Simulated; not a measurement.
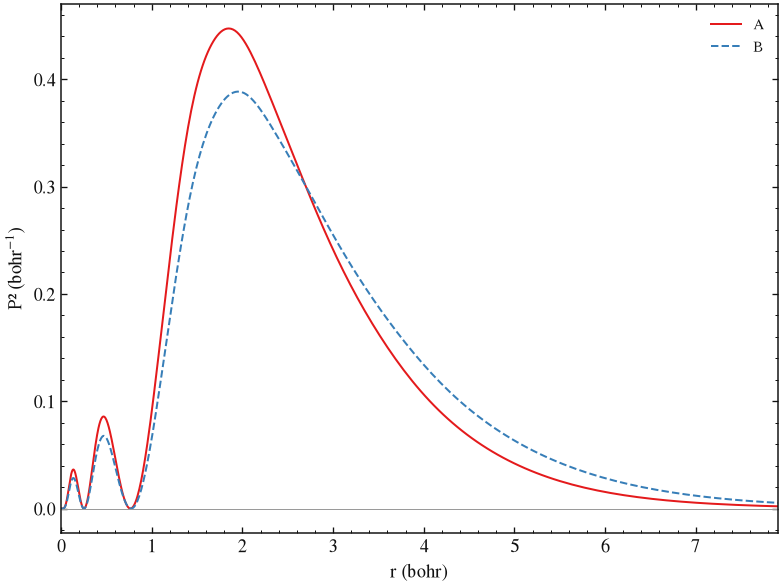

A free Tb atom was computed in two configurations: [Xe] 4f7 5d2 6s2; [Xe] 4f8 5d1 6s2. The calculation used the in-house radial solver at this level: scalar-relativistic Kohn-Sham, SCAN, spin-unpolarised, spherical densities, finite nucleus.

The plot shows P² of the 5d orbital in both runs (large components where relativistic).

Assign A and B.

A is [Xe] 4f7 5d2 6s2 (⟨r⟩ = 2.53 bohr, eigenvalue −3.43 eV); B is [Xe] 4f8 5d1 6s2 (⟨r⟩ = 2.82 bohr, eigenvalue −2.30 eV). The orbital is smaller where the other electrons screen the nucleus less.

Of two timed runs behind this, the shorter took 0.12 s of wall time and the longer 0.16 s, on one thread (processor not recorded).
